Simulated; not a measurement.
# CH4GaO2: single-point calculation

System: CH4GaO2, multiplicity 2.
Method: HF/def2-SVP, UHF.

The geometry was optimised with r2SCAN/def2-SVP.

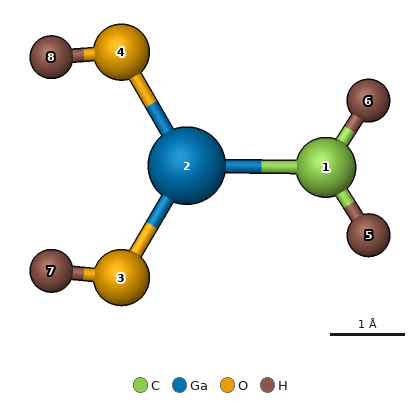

Figure 1. The structure as given in the input (ball-and-stick view, seen on its broad side; atoms are numbered from 1 in the order of the input). Sticks mark near contacts. Bond lengths as drawn: C–Ga 1.91 Å, C–H 1.10 Å, Ga–O 1.79 Å and H–O 0.96 Å.

**Input**
```yaml
basis:
  gaussian:
    orbitals: def2-SVP
crystal:
  periodic: [false, false, false]
  atoms:
    - {symbol: C, position_ang: [0.119156, 0.930188, -1.180941]}
    - {symbol: Ga, position_ang: [-0.035554, -0.102038, 0.417592]}
    - {symbol: O, position_ang: [0.578401, -1.780873, 0.465044]}
    - {symbol: O, position_ang: [-0.795267, 0.604761, 1.873956]}
    - {symbol: H, position_ang: [0.586998, 0.536413, -2.089504]}
    - {symbol: H, position_ang: [-0.253741, 1.957333, -1.253952]}
    - {symbol: H, position_ang: [0.462424, -2.239865, 1.305735]}
    - {symbol: H, position_ang: [-0.833816, 0.023480, 2.643070]}
magnetization:
  spin_polarized: true
  initial_magnetization: 1
hamiltonian:
  xc: hf
```

Command:
```bash
dft run input.yaml --threads 1 --pin off --max-ram 3480MiB --events-out events.jsonl --progress --plain --runs-dir runs
```

**What the program printed**
```
Functional definition: HF
  name "HF"
  exchange = exact_x
  correlation = 0
935 factors; integrals over basis functions are off by at most 6.9e-4 eV
mean field evaluation 1: about -57487.2583 eV, gradient 3.5e1 eV
mean field evaluation 2: about -57487.2611 eV, gradient 3.5e1 eV
mean field evaluation 4: about -57491.9527 eV, gradient 2.3e0 eV
mean field evaluation 8: about -57491.9956 eV, gradient 1.9e-1 eV
mean field -57491.99647315 eV, -2112.7919009135 hartree, gradient 9.9e-6 eV, S^2 0.759794; 0 other end points of the search recorded, 0 dependent functions left out
reference -57491.99647315 eV, -2112.7919009135 hartree; 29, 28 occupied and 65, 66 virtual orbitals, 935 factors
Total energy: -57491.99647315 eV, -2112.7919009135 hartree
```

**Results in brief**

```json
{"quantity": "outcome", "value": "converged"}
{"quantity": "total energy", "value": "−2112.791901 hartree"}
{"quantity": "basis functions", "value": "94"}
{"quantity": "⟨S²⟩", "value": "0.760"}
{"quantity": "SCF solution under orbital rotations", "value": "stable"}
{"quantity": "hardware", "value": "1 thread of Arm Neoverse V2, 128 GiB of memory available, shared host"}
{"quantity": "wall time", "value": "2.3 s"}
{"quantity": "peak memory", "value": "0.21 GiB"}
```
